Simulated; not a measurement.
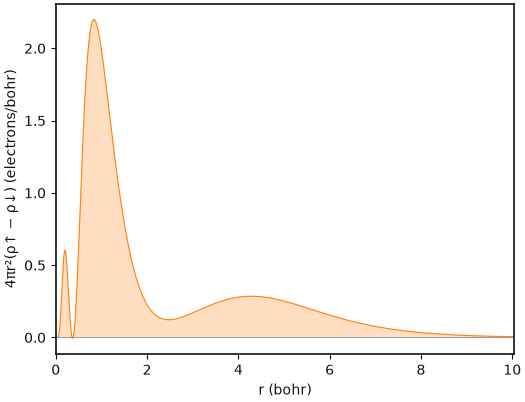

The Fm⁺ ion; electrons: [Rn] 5f12 7p1 (high spin). Computed with the in-house radial solver: scalar-relativistic Kohn-Sham, PBEsol, spin-polarised, spherical densities, finite nucleus.

The plot shows the radial spin density.

**Read the plot.**

The curve integrates to 3 unpaired electrons, held by 5f (+2) and 7p (+1). Its largest value, 2.20 electrons/bohr, lies near r = 0.83 bohr. Regions of the opposite sign are negligible.

Time and hardware: the run behind this took 0.38 s on one thread of Intel Xeon Platinum 8375C. The host was shared with other jobs, which can slow a run.
